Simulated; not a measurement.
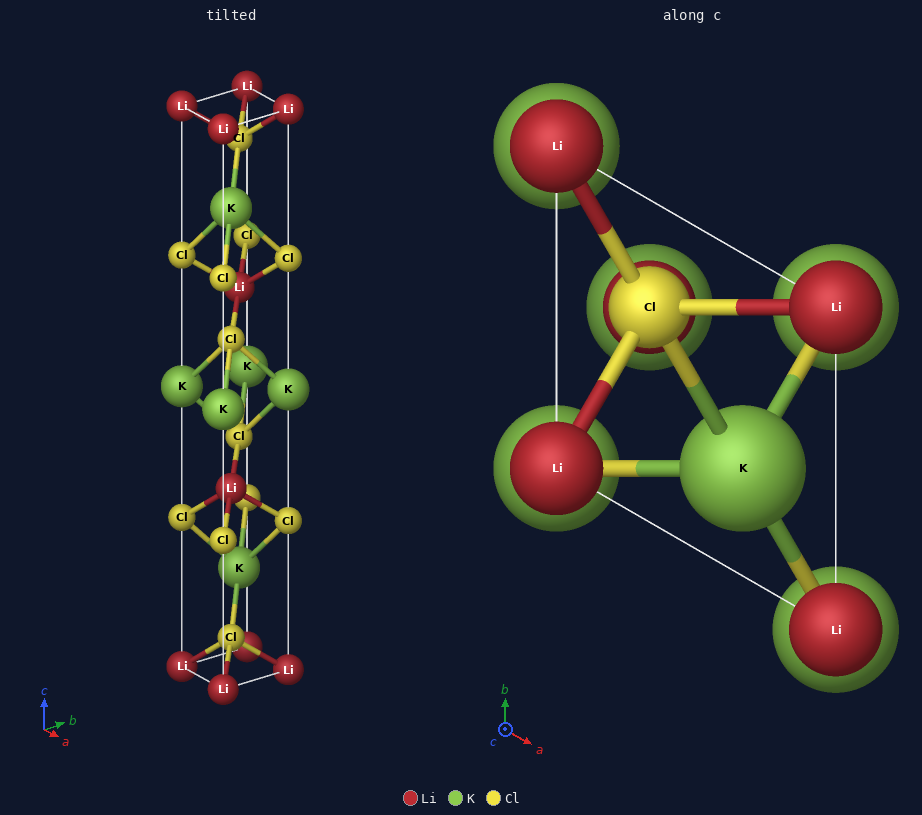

The image is a ball-and-stick drawing of a crystal, viewed slightly off an axis and along the c axis. The frame is the conventional unit cell; atoms at its boundary are shown with their periodic copies.

KLiCl₂, α-NaFeO₂ type, space group R-3m (No. 166), a = 3.812 Å, b = 3.812 Å, c = 20.454 Å, α = 90.00°, β = 90.00°, γ = 120.00°. The initial geometry was a structure type filled with these elements by a generator (whether the compound takes this form wasn't checked). The cell was then strained or its atoms displaced on purpose. A calculation with the program used it as input.

This one geometry was computed with an electronic-structure code (DFT, plane waves, PAW) at three levels of theory: r2SCAN, HSE06 and PBE. It was relaxed with r2SCAN and then strained.

### How does the band gap change with the level of theory?

PBE: a gap of 5.48 eV, direct; r2SCAN: a gap of 6.14 eV, direct; HSE06: a gap of 6.82 eV, direct.

### Collect the results in a table.

| level | cutoff (eV) | k-mesh of the run's cell | gap (eV) | pressure (GPa) |
| --- | --- | --- | --- | --- |
| r2SCAN | 500 | 8×8×8 | 6.14 | 2.4 |
| HSE06 | 420 | 6×6×6 | 6.82 | 2.7 |
| PBE | 420 | 8×8×8 | 5.48 | 3.2 |

Gaps are taken on the k-mesh, the band path or extra points of each run.

Wall-clock times with 4 atoms in the input: PBE single point, 2 s; r2SCAN single point, 5.5 s; HSE06 single point, 1.8 min. They ran on 4 threads (processor not recorded). Launch command: `dft run input.yaml --threads 4 --pin off --max-ram 3686MiB --backend cpu --events-out ev --progress --plain --runs-dir out`. Each time covers all that its run computed. The program was a development build.
